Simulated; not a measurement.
# CaSe2: candidate structures, part 2 of 4

2 trial structures of CaSe2 are relaxed, then compared.

DFT PBE, scalar-relativistic, plane waves, PAW.

### Step 4. Relaxation repeated from the new cell (candidate A)

The input, input.yaml:

```yaml
crystal:
  lattice:
    - [0.0, 4.2330646455, 4.2330646455]
    - [4.2330646455, 0.0, 4.2330646455]
    - [4.2330646455, 4.2330646455, 0.0]
  atoms:
    - { symbol: Ca, position: [0.0, 0.0, 0.0] }
    - { symbol: Ca, position: [0.25, 0.25, 0.25] }
    - { symbol: Se, position: [0.625, 0.625, 0.625] }
    - { symbol: Se, position: [0.125, 0.625, 0.625] }
    - { symbol: Se, position: [0.625, 0.625, 0.125] }
    - { symbol: Se, position: [0.625, 0.125, 0.625] }
basis:
  ecutwfc: 420
kpoints:
  mp_grid: { grid: [8, 8, 8] }
hamiltonian:
  xc: pbe
scf:
  occupations: { method: gaussian, width: 0.1 }
output:
  forces: true
  stress: true
  eigenvalues: true
relax:
  adjacent_minimum: "off"
  f_tol: 0.01
  max_steps: 80
  cell: { stress_tol: 0.05 }
```

On the command line:

```console
$ dft run input.yaml --threads 1 --pin off --max-ram 2560MiB --backend cpu --events-out ev --progress --plain --runs-dir out
```

What it wrote, shortened:

```text
Warning: RAYON_NUM_THREADS=1 ignored (pool sized by the plan → 1); use --threads N
[...]
Pseudopotentials: kind: paw
Pseudopotential: Ca, paw, valence charge 10, recommended cutoff 420 eV (normal), Ca.paw
Pseudopotential: Se, paw, valence charge 16, recommended cutoff 420 eV (normal), Se.paw
Functional definition: PBE
[...]
Crystal: 6 atoms, lattice volume = 151.703 Å³
[...]
  cell:  # Å, volume = 151.7032 Å³
    - [0.0, 4.2330646455, 4.2330646455]
    - [4.2330646455, 0.0, 4.2330646455]
    - [4.2330646455, 4.2330646455, 0.0]
  atoms:
    - { symbol: Ca, position: [0.0, 0.0, 0.0] }
    - { symbol: Ca, position: [0.25, 0.25, 0.25] }
    - { symbol: Se, position: [0.625, 0.625, 0.625] }
    - { symbol: Se, position: [0.125, 0.625, 0.625] }
    - { symbol: Se, position: [0.625, 0.625, 0.125] }
    - { symbol: Se, position: [0.625, 0.125, 0.625] }
```

It took 19 s on 1 thread of Intel Xeon at 2.80GHz (Skylake/Cascade Lake), shared host; peak memory 0.57 GiB.

Relaxation path:

```csv
step,energy from step 1 (eV/cell),largest force component (eV/Å),pressure (GPa),volume (Å³)
1,0.0000,0.0000,0.02,151.70
2,0.0000,0.0000,0.02,151.70
```

Step 1 is the start. Step 2 repeats the geometry before it on a plane-wave basis chosen anew for that cell, so its energy need not be comparable with the rows above.

Lengths and angles in the start's conventional setting:

|  | before | after | change |
| --- | --- | --- | --- |
| a (Å) | 8.466 | 8.466 | 0.0 % |
| b (Å) | 8.466 | 8.466 | 0.0 % |
| c (Å) | 8.466 | 8.466 | 0.0 % |
| volume (Å³/atom) | 25.28 | 25.28 | 0.0 % |
| shortest distance (Å) | 2.993 | 2.993 | 0.0 % |
| space group (0.01 Å) | Fd-3m | Fd-3m | same |

The run keeps the 48 symmetry operations of the start, so it could not have lowered the symmetry.

### Step 5. A further run, with the input changed

Changes to input.yaml since step 4:

```diff
@@ -20,10 +20,9 @@
   occupations: { method: gaussian, width: 0.1 }
+  max_iter: 60
 output:
   forces: true
+  eigenvalues: true
   stress: true
-  eigenvalues: true
-relax:
-  adjacent_minimum: "off"
-  f_tol: 0.01
-  max_steps: 80
-  cell: { stress_tol: 0.05 }
+magnetization:
+  spin_polarized: true
+  initial_magnetization: 7
```

On the command line:

```console
$ dft run input.yaml --threads 1 --pin off --max-ram 2560MiB --backend cpu --events-out ev --progress --plain --runs-dir out
```

What it wrote, shortened:

```text
Warning: RAYON_NUM_THREADS=1 ignored (pool sized by the plan → 1); use --threads N
[...]
Pseudopotentials: kind: paw
Pseudopotential: Ca, paw, valence charge 10, recommended cutoff 420 eV (normal), Ca.paw
Pseudopotential: Se, paw, valence charge 16, recommended cutoff 420 eV (normal), Se.paw
Functional definition: PBE
[...]
Crystal: 6 atoms, lattice volume = 151.703 Å³
Basis set: ecut = 420 eV, 2975 PW (Γ), exchange–correlation on 90×90×90 points (8 copies of the dense FFT grid, shifted against one another)
[...]
WARN: the starting moments were not kept: the SCF closed with an absolute magnetisation of 8.4e-5 μB, where they sum to 7 μB in size (6 sites). That is at most 0.1 of that sum. Measured as dr2_m measures the in/out step, that magnetisation stands 2.1e-10 eV from none, at or under the [...]
Fermi energy:    9.560660 eV
[...]
--- Forces (eV/Å), atoms counted from 1 ---
  atom   1  Ca     0.00000000     0.00000000     0.00000000
  atom   2  Ca     0.00000000    -0.00000000    -0.00000000
  atom   3  Se     0.00000000    -0.00000000    -0.00000000
  atom   4  Se     0.00000000     0.00000000     0.00000000
  atom   5  Se     0.00000000    -0.00000000    -0.00000000
  atom   6  Se     0.00000000    -0.00000000    -0.00000000
[...]
--- Stress (GPa, compression-positive) ---
        0.015194      -0.000000      -0.000000
        0.000000       0.015194       0.000000
        0.000000       0.000000       0.015194
  P = ⅓ Tr σ = 0.0152 GPa (0.152 kbar)
--- Band table (eV; the first three rows and the last of 58) ---
[...]
```

Wall time 35 s (1 thread of Intel Xeon at 2.80GHz (Skylake/Cascade Lake), shared host); peak memory 0.69 GiB.

### Step 6. Checking the result

The program finished normally, with warnings (seeded moment not kept). Its log warns: «the starting moments were not kept: the SCF closed with an absolute magnetisation of 8.4e-5 μB, where they sum to 7 μB in size (6 sites) ...»

Look at the input: magnetization.spin_polarized is true; magnetization.initial_magnetization is 7. The risk: unrealistic starting moment. The run ends with a total moment of 0.00 μB. Here it did no harm, as the sound run's energy shows (within 1 meV an atom).

The way back: delete magnetization.spin_polarized and magnetization.initial_magnetization (the default then holds).

```csv
run,ending,energy change,pressure (GPa),gap (eV),force (eV/Å),cycles,time
step 4,converged,0,0.0,0.00,0.00,-,19 s
altered,converged,0.0 meV/atom,0.0,0.00,0.00,17,35 s
```

With the changed spin polarisation the energy stays within 0.5 meV/atom: no moment survives, so both runs end on the same non-magnetic state.

### Step 7. Reference for the rattle test (candidate A)

Changes to input.yaml since step 4:

```diff
@@ -15,3 +15,3 @@
 kpoints:
-  mp_grid: { grid: [8, 8, 8] }
+  mp_grid: { grid: [6, 6, 6] }
 hamiltonian:
@@ -24,6 +24 @@
   eigenvalues: true
-relax:
-  adjacent_minimum: "off"
-  f_tol: 0.01
-  max_steps: 80
-  cell: { stress_tol: 0.05 }
```

On the command line:

```console
$ dft run input.yaml --threads 1 --pin off --max-ram 2560MiB --backend cpu --events-out ev --progress --plain --runs-dir out
```

What it wrote, shortened:

```text
[...]
SCF converged after 7 iterations
Free energy (F): -25512.402063 eV
[...]
E sigma→0 (E₀):  -25512.392826 eV
Entropy (-TS):   -0.018475 eV (-3.079 meV/atom)
Fermi energy:    9.582872 eV
[...]
--- Forces (eV/Å), atoms counted from 1 ---
  atom   1  Ca     0.00000000    -0.00000000    -0.00000000
  atom   2  Ca    -0.00000000    -0.00000000    -0.00000000
  atom   3  Se     0.00000000    -0.00000000    -0.00000000
  atom   4  Se     0.00000000     0.00000000     0.00000000
  atom   5  Se     0.00000000    -0.00000000     0.00000000
  atom   6  Se     0.00000000     0.00000000    -0.00000000
[...]
--- Stress (GPa, compression-positive) ---
        0.290632       0.000000      -0.000000
        0.000000       0.290632       0.000000
       -0.000000      -0.000000       0.290632
  P = ⅓ Tr σ = 0.2906 GPa (2.906 kbar)
--- Band table (eV; the first three rows and the last of 16) ---
[...]
```

It took 5.2 s on 1 thread of Intel Xeon at 2.80GHz (Skylake/Cascade Lake), shared host; peak memory 0.49 GiB.

### Step 8. Rattled and relaxed without symmetry (candidate A)

Atoms are moved at random (σ = 0.05 Å a coordinate) and the cell is strained at random by about 1.5 %.

The input, input.yaml:

```yaml
crystal:
  lattice:
    - [-0.0039817505, 4.1780632615, 4.2055245085]
    - [4.2724052767, -0.0578678018, 4.2594105598]
    - [4.2326492638, 4.1921932999, -0.0181117889]
  atoms:
    - { symbol: Ca, position: [-0.0197557739, 0.0039827614, -0.0059245989] }
    - { symbol: Ca, position: [0.262566187, 0.2415793068, 0.246260065] }
    - { symbol: Se, position: [0.6190944227, 0.6439341558, 0.6101396733] }
    - { symbol: Se, position: [0.1336030142, 0.6156533876, 0.6318143739] }
    - { symbol: Se, position: [0.6329017499, 0.6137810364, 0.132923963] }
    - { symbol: Se, position: [0.6215904002, 0.131069352, 0.6347865235] }
basis:
  ecutwfc: 420
kpoints:
  mp_grid: { grid: [6, 6, 6] }
hamiltonian:
  xc: pbe
scf:
  occupations: { method: gaussian, width: 0.1 }
output:
  forces: true
  stress: true
  eigenvalues: true
relax:
  adjacent_minimum: "off"
  f_tol: 0.015
  max_steps: 120
  cell: { stress_tol: 0.15 }
```

On the command line:

```console
$ dft run input.yaml --threads 1 --pin off --max-ram 2560MiB --backend cpu --events-out ev --progress --plain --runs-dir out
```

What it wrote:

```text
Warning: RAYON_NUM_THREADS=1 ignored (pool sized by the plan → 1); use --threads N
Engine: dft, x86_64-unknown-linux-gnu
Pseudopotentials: kind: paw
Pseudopotential: Ca, paw, valence charge 10, recommended cutoff 420 eV (normal), Ca.paw
Pseudopotential: Se, paw, valence charge 16, recommended cutoff 420 eV (normal), Se.paw
Functional definition: PBE
  parameter kappa = 0.804
  parameter beta = 0.06672455060314922
  exchange = pbe_x(kappa = kappa, mu = beta*pi^2/3)
  correlation = pbe_c(beta = beta)
Crystal: 6 atoms, lattice volume = 152.073 Å³
Basis set: ecut = 420 eV, 2951 PW (Γ), exchange–correlation on 80×90×80 points (8 copies of the dense FFT grid, shifted against one another)
Bands: 51, of which v1, the nominal top of the filled ones, is band 42 counted from 1 (41 counted from 0)
Symmetry: 1 space group operations
Space group: P1 (ITA 1), of the structure as read, at distance tolerance 5.3e-5 Å
k-points: 112 of 216 (time reversal used)
Non-local potential: Ca, projectors of the file, l = 0: 3, l = 1: 2, l = 2: 2
Non-local potential: Se, projectors of the file, l = 0: 2, l = 1: 2, l = 2: 3, l = 3: 1
PAW form: soft (Blöchl's): semilocal exchange-correlation on the pseudo side does not see the compensation charge
PAW one-centre angular grid: Ca, 110 points (default); XC on 64 Gauss nodes
PAW one-centre angular grid: Se, 590 points (default); XC on 64 Gauss nodes
Initial density: superposition of atomic densities (neutral atoms: chi_scale 0, normalization atom), corrected by the library's trained network
Initial wavefunctions: pseudopotential atomic-orbital guess
Functional: x = pbe(κ = 0.804, μ = 0.2195149727645171), c = pbe(β = 0.06672455060314922)
SCF iter   1: F=—  HF=-25512.463683 eV  |F-HF|=—  |Δ(HF+E_count)|=         —  Δρ=4.62e-3  dr2=7.94e-2  ethr=1.77e-3  ⟨swp⟩=8.7  Hψ=24965  notcnv=0
preconditioner: auto → Kerker (q_TF=auto, 2.471 Å⁻¹)  [metal: Δε(μ)=0.025 eV  Ē_g=7.669 eV  σ=0.100 eV  W_gap=0.14  n_scr=44 (ndim 8)  ℏωp=15.9 eV  f_vac=0.000  D(μ)=2.07/eV (n_scr^D=14)]
SCF iter   2: F=—  HF=-25512.456180 eV  |F-HF|=—  |Δ(HF+E_count)|=   7.50e-3  Δρ=1.87e-3  dr2=1.09e-2  ethr=9.46e-5  ⟨swp⟩=1.1  Hψ=6615  notcnv=0  defer=27
SCF iter   3: F=—  HF=-25512.454532 eV  |F-HF|=—  |Δ(HF+E_count)|=   1.65e-3  Δρ=8.72e-4  dr2=2.77e-3  ethr=1.30e-5  ⟨swp⟩=2.8  Hψ=10141  notcnv=0  defer=27
SCF iter   4: F=—  HF=-25512.454171 eV  |F-HF|=—  |Δ(HF+E_count)|=   3.61e-4  Δρ=3.84e-4  dr2=4.42e-4  ethr=3.29e-6  ⟨swp⟩=2.0  Hψ=6354  notcnv=0  defer=27
SCF iter   5: F=—  HF=-25512.454153 eV  |F-HF|=—  |Δ(HF+E_count)|=   1.85e-5  Δρ=1.39e-4  dr2=6.50e-5  ethr=5.26e-7  ⟨swp⟩=2.0  Hψ=6454  notcnv=0  defer=27
SCF iter   6: F=—  HF=-25512.454233 eV  |F-HF|=—  |Δ(HF+E_count)|=   8.09e-5  Δρ=4.15e-5  dr2=5.62e-6  ethr=7.74e-8  ⟨swp⟩=2.0  Hψ=6480  notcnv=0  defer=27
SCF iter   7: F=—  HF=-25512.454233 eV  |F-HF|=—  |Δ(HF+E_count)|=   5.42e-8  Δρ=1.88e-5  dr2=1.39e-6  ethr=6.69e-9  ⟨swp⟩=2.0  Hψ=10134  notcnv=0  defer=27
SCF iter   8: F=—  HF=-25512.454233 eV  |F-HF|=—  |Δ(HF+E_count)|=   6.88e-7  Δρ=9.16e-6  dr2=1.99e-7  ethr=1.65e-9  ⟨swp⟩=2.0  Hψ=10133  notcnv=0  defer=27
SCF iter   9: F=-25512.454233 eV  HF=-25512.454233 eV  |F-HF|=1.36e-9  |Δ(HF+E_count)|=   9.24e-9  Δρ=2.30e-6  dr2=1.12e-8  ethr=1.19e-10  ⟨swp⟩=8.9  Hψ=23918  notcnv=0
SCF 1 converged in 9 iterations: F = -25512.454233 eV  dr2 = 1.12e-8
relax step   1: F+E_penalty+E_count = -25512.45423267 eV  Δ(F+E_penalty+E_count) = +0.000e0 eV  max|allowed force component| = 8.321e-1 eV/Å  Δτ_max = 0.0000 Å  P = +0.279 GPa  Ω = 152.073 Å³  (9 SCF iters, dr2 threshold 1.00e-7 eV, accepted)
Crystal: 6 atoms, lattice volume = 152.353 Å³
Basis set: ecut = 420 eV, 2965 PW (Γ), exchange–correlation on 80×90×80 points (8 copies of the dense FFT grid, shifted against one another)
Initial density: handed on by an earlier stage of this run
Initial wavefunctions: those handed on with the density
iter 1 solved again at ethr=1.90e-4 eV; its pass at ethr=3.10e-3 eV (dr2=1.59e-1 eV) is discarded
[... 1 line left out ...]
preconditioner: auto → Kerker (q_TF=auto, 2.471 Å⁻¹)  [metal: Δε(μ)=0.050 eV  Ē_g=7.610 eV  σ=0.100 eV  W_gap=0.27  n_scr=46 (ndim 8)  ℏωp=15.9 eV  f_vac=0.000  D(μ)=1.50/eV (n_scr^D=8)]
[... 5 lines left out ...]
SCF iter   7: F=—  HF=-25512.982334 eV  |F-HF|=—  |Δ(HF+E_count)|=   7.79e-7  Δρ=2.57e-5  dr2=2.85e-6  ethr=1.75e-8  ⟨swp⟩=2.0  Hψ=10416  notcnv=0
SCF iter   8: F=—  HF=-25512.982333 eV  |F-HF|=—  |Δ(HF+E_count)|=   7.12e-7  Δρ=1.49e-5  dr2=8.10e-7  ethr=7.14e-10  ⟨swp⟩=6.9  Hψ=25474  notcnv=0
SCF iter   9: F=-25512.982333 eV  HF=-25512.982333 eV  |F-HF|=4.50e-8  |Δ(HF+E_count)|=   1.19e-7  Δρ=5.65e-6  dr2=1.28e-7  ethr=7.14e-10  ⟨swp⟩=4.0  Hψ=20288  notcnv=0
SCF 2 converged in 9 iterations: F = -25512.982333 eV  dr2 = 1.28e-7
relax step   2: F+E_penalty+E_count = -25512.98233270 eV  Δ(F+E_penalty+E_count) = -5.281e-1 eV  max|allowed force component| = 8.308e-1 eV/Å  Δτ_max = 0.1955 Å  P = -0.253 GPa  Ω = 152.353 Å³  energy of the carried Pulay correction = -1.479e-5 eV  (9 SCF iters, dr2 threshold 6.00e-7 eV, accepted)
Crystal: 6 atoms, lattice volume = 151.609 Å³
iter 1 solved again at ethr=1.99e-4 eV; its pass at ethr=3.10e-3 eV (dr2=1.67e-1 eV) is discarded
SCF iter   1: F=—  HF=-25513.558775 eV  |F-HF|=—  |Δ(HF+E_count)|=         —  Δρ=1.20e-2  dr2=1.68e-1  ethr=1.99e-4  ⟨swp⟩=1.0  Hψ=24691  notcnv=0
preconditioner: auto → Kerker (q_TF=auto, 2.473 Å⁻¹)  [metal: Δε(μ)=0.010 eV  Ē_g=7.686 eV  σ=0.100 eV  W_gap=0.06  n_scr=42 (ndim 8)  ℏωp=16.0 eV  f_vac=0.000  D(μ)=1.59/eV (n_scr^D=8)]
SCF iter   2: F=—  HF=-25513.523873 eV  |F-HF|=—  |Δ(HF+E_count)|=   3.49e-2  Δρ=6.53e-3  dr2=5.37e-2  ethr=1.99e-4  ⟨swp⟩=2.0  Hψ=6590  notcnv=0
SCF iter   3: F=—  HF=-25513.512815 eV  |F-HF|=—  |Δ(HF+E_count)|=   1.11e-2  Δρ=1.11e-3  dr2=3.92e-3  ethr=6.39e-5  ⟨swp⟩=2.0  Hψ=10408  notcnv=0
SCF iter   4: F=—  HF=-25513.512963 eV  |F-HF|=—  |Δ(HF+E_count)|=   1.48e-4  Δρ=5.09e-4  dr2=9.69e-4  ethr=4.66e-6  ⟨swp⟩=2.0  Hψ=10417  notcnv=0
SCF iter   5: F=—  HF=-25513.512592 eV  |F-HF|=—  |Δ(HF+E_count)|=   3.71e-4  Δρ=2.10e-4  dr2=2.10e-4  ethr=1.15e-6  ⟨swp⟩=2.0  Hψ=10417  notcnv=0
SCF iter   6: F=—  HF=-25513.512666 eV  |F-HF|=—  |Δ(HF+E_count)|=   7.45e-5  Δρ=9.58e-5  dr2=2.64e-5  ethr=2.50e-7  ⟨swp⟩=2.0  Hψ=10407  notcnv=0
Step cancelled. What follows is not a result of the run: it is the report of the last solve that finished, which converged after 9 SCF iterations.
Free energy (F): -25512.982333 eV
Harris-Foulkes:  -25512.982333 eV  (|F-HF|=4.50e-8)
Internal energy: -25512.974818 eV  (E = F + TS)
E sigma→0 (E₀):  -25512.978575 eV
Entropy (-TS):   -0.007515 eV (-1.252 meV/atom)
Fermi energy:    9.289304 eV
--- Per-component energies (eV) ---
  E_band       = -1771.133723
  E_kinetic    = 1024.025609
  E_local      = -11411.298209  (includes V_loc(G=0)·N_el)
  E_nonlocal   = -2252.965129
  E_hartree    = 5429.772451
  E_xc         = -690.500454
  E_vxc        = -733.960214  (∫ρ·V_xc dr)
  E_paw        = -9362.979114  (= ΣΔE_a)
  E_vpaw       = 743.524340  (= ΣTr[D̂ρ^β])
  E_aug_tail   = -0.002357  (compensation charges beyond the density's cutoff)
  E_ewald      = -8249.027616
  E_smearing   = -0.007515  (= −TS)
  E_closure    = 0.000000  (closes the sum)
  Σ components = -25512.982333   (vs F -25512.982333, Δ=0.00e0)
--- Forces (eV/Å), atoms counted from 1 ---
  atom   1  Ca    -0.06700750     0.01778109    -0.04134830
  atom   2  Ca     0.02020387    -0.07115047    -0.00493953
  atom   3  Se     0.22912540    -0.83080290     0.52279579
  atom   4  Se    -0.35631094    -0.08280854    -0.05734037
  atom   5  Se    -0.61796203     0.25945195    -0.64412644
  atom   6  Se     0.79201413     0.70744808     0.22496980
  max |Σ_I F_I| component: 8.08e-5 eV/Å
--- Stress (GPa, compression-positive) ---
       -0.207450      -0.114544      -0.308971
       -0.114544       0.016658       0.241838
       -0.308971       0.241838      -0.593048
  P = ⅓ Tr σ = -0.2613 GPa (-2.613 kbar)
--- Band table (eV; the first three rows and the last of 112) ---
  k-point 0: bands = ["-39.0289", "-39.0121", "-39.0055", "-38.9919", "-38.9875", "-38.9849", "-38.9707", "-38.9675", "-38.9631", "-38.9604", "-38.9504", "-38.9469", "-38.8654", "-38.8652", "-38.8417", "-38.8414", "-38.8371", "-38.8365", "-38.8319", "-38.8311", "-33.3590", "-33.3133", "-14.3684", "-14.3572", "-14.3456", "-14.2938", "-14.2735", "-14.2628", "-5.8200", "-3.0802", "-3.0271", "-2.9826", "2.4297", "4.1747", "4.2035", "4.2410", "5.1165", "5.1621", "7.9424", "9.3550", "9.4537", "9.6212", "10.3291", "10.4985", "10.6579", "10.7541", "10.7923", "10.8752", "12.2686", "12.2939", "12.3369"]
  k-point 1: bands = ["-39.0287", "-39.0123", "-39.0054", "-38.9916", "-38.9876", "-38.9848", "-38.9707", "-38.9676", "-38.9631", "-38.9606", "-38.9505", "-38.9470", "-38.8654", "-38.8652", "-38.8417", "-38.8414", "-38.8371", "-38.8365", "-38.8319", "-38.8311", "-33.3586", "-33.3138", "-14.3699", "-14.3582", "-14.3469", "-14.2922", "-14.2735", "-14.2619", "-5.7184", "-3.2826", "-3.0932", "-2.9894", "2.7398", "4.1890", "4.3042", "4.4208", "5.2148", "5.2474", "8.1867", "8.9309", "9.0043", "9.3755", "10.0360", "10.2576", "10.4804", "10.6162", "10.7823", "11.0922", "11.9801", "12.1830", "12.2550"]
  k-point 2: bands = ["-39.0282", "-39.0127", "-39.0053", "-38.9910", "-38.9878", "-38.9845", "-38.9709", "-38.9677", "-38.9631", "-38.9609", "-38.9507", "-38.9470", "-38.8654", "-38.8652", "-38.8417", "-38.8414", "-38.8371", "-38.8365", "-38.8319", "-38.8311", "-33.3577", "-33.3147", "-14.3729", "-14.3601", "-14.3498", "-14.2892", "-14.2735", "-14.2597", "-5.4546", "-3.7975", "-3.1240", "-3.0165", "3.1648", "4.4416", "4.6094", "4.7782", "5.5924", "5.7396", "7.4678", "7.8157", "8.2799", "8.8717", "9.9150", "10.2541", "10.4219", "10.6545", "10.9106", "11.1986", "11.7298", "11.9050", "12.1195"]
  k-point 111: bands = ["-39.0286", "-39.0112", "-39.0062", "-38.9916", "-38.9877", "-38.9849", "-38.9683", "-38.9674", "-38.9635", "-38.9621", "-38.9512", "-38.9472", "-38.8654", "-38.8652", "-38.8416", "-38.8414", "-38.8371", "-38.8366", "-38.8320", "-38.8312", "-33.3575", "-33.3148", "-14.3726", "-14.3632", "-14.3546", "-14.2812", "-14.2775", "-14.2579", "-5.2421", "-4.0931", "-3.1239", "-3.0859", "3.1960", "4.5728", "4.6577", "5.5301", "6.1318", "6.4158", "6.6743", "6.8590", "7.4513", "9.0917", "9.8105", "10.2639", "10.4371", "10.9372", "11.1417", "11.2699", "11.3760", "11.5266", "11.9640"]
End of that report.
Error: SIGTERM received: cancelled by the caller after 6 completed SCF iterations
```

Run time: 2.9 min. Hardware: 1 thread of Intel Xeon at 2.80GHz (Skylake/Cascade Lake), shared host.

It was stopped at the time limit.

### Step 9. Candidate B: ThSi2 type (I4_1/amd, No. 141)

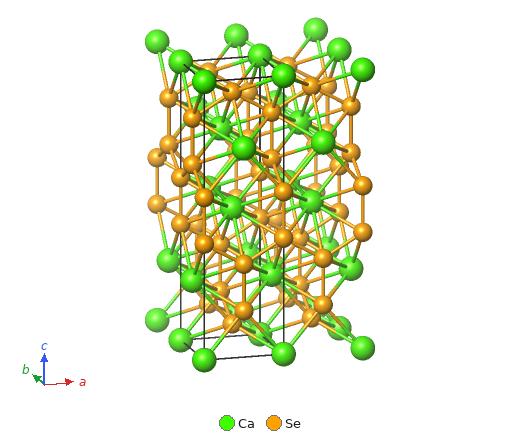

The start of candidate B, seen slightly off an axis (calcium green, selenium orange); 2×2×1 cells, with atoms on the faces drawn twice.

```xyz
6
Lattice="-2.2708 2.2708 7.8956 2.2708 -2.2708 7.8956 2.2708 2.2708 -7.8956" Properties=species:S:1:pos:R:3 pbc="T T T"
Ca    0.0000    0.0000    0.0000
Ca    0.0000    2.2708    3.9478
Se    0.0000    0.0000    6.5771
Se    2.2708    0.0000    2.6292
Se    2.2708    0.0000    5.2664
Se    0.0000    0.0000    9.2142
```

### Step 10. Quick check of gap, pressure and forces (candidate B)

The input, input.yaml:

```yaml
crystal:
  lattice:
    - [-2.2708306387, 2.2708306387, 7.8956219928]
    - [2.2708306387, -2.2708306387, 7.8956219928]
    - [2.2708306387, 2.2708306387, -7.8956219928]
  atoms:
    - { symbol: Ca, position: [0.0, 0.0, 0.0] }
    - { symbol: Ca, position: [0.75, 0.25, 0.5] }
    - { symbol: Se, position: [0.4165, 0.4165, 0.0] }
    - { symbol: Se, position: [0.1665, 0.6665, 0.5] }
    - { symbol: Se, position: [0.3335, 0.8335, 0.5] }
    - { symbol: Se, position: [0.5835, 0.5835, 0.0] }
basis:
  ecutwfc: 420
kpoints:
  mp_grid: { grid: [6, 6, 6] }
hamiltonian:
  xc: pbe
scf:
  occupations: { method: gaussian, width: 0.1 }
  lower_state_search: "off"
output:
  forces: true
  stress: true
  eigenvalues: true
```

On the command line:

```console
$ dft run input.yaml --threads 1 --pin off --max-ram 2560MiB --backend cpu --events-out ev --progress --plain --runs-dir out
```

What it wrote, shortened:

```text
Warning: RAYON_NUM_THREADS=1 ignored (pool sized by the plan → 1); use --threads N
[...]
Pseudopotentials: kind: paw
Pseudopotential: Ca, paw, valence charge 10, recommended cutoff 420 eV (normal), Ca.paw
Pseudopotential: Se, paw, valence charge 16, recommended cutoff 420 eV (normal), Se.paw
Functional definition: PBE
[...]
Crystal: 6 atoms, lattice volume = 162.861 Å³
[...]
  atom   3  Se    -0.00000000    -0.00000000    -0.13043735
  atom   4  Se     0.00000000    -0.00000000    -0.13043735
  atom   5  Se     0.00000000    -0.00000000     0.13043735
  atom   6  Se    -0.00000000    -0.00000000     0.13043735
[...]
--- Stress (GPa, compression-positive) ---
       -0.626790       0.000000      -0.000000
        0.000000      -0.626790       0.000000
       -0.000000       0.000000       7.582565
  P = ⅓ Tr σ = 2.1097 GPa (21.097 kbar)
--- Band table (eV; the first three rows and the last of 30) ---
[...]
```

Run time: 12 s. Hardware: 1 thread of Intel Xeon at 2.80GHz (Skylake/Cascade Lake), shared host; peak memory 0.54 GiB.

From the probe: pressure 2.1 GPa, largest force 0.13 eV/Å, gap on this mesh none (metal). By this gap the next run takes a mesh of 12×12×12.

(Continued in part 3 of 4.)
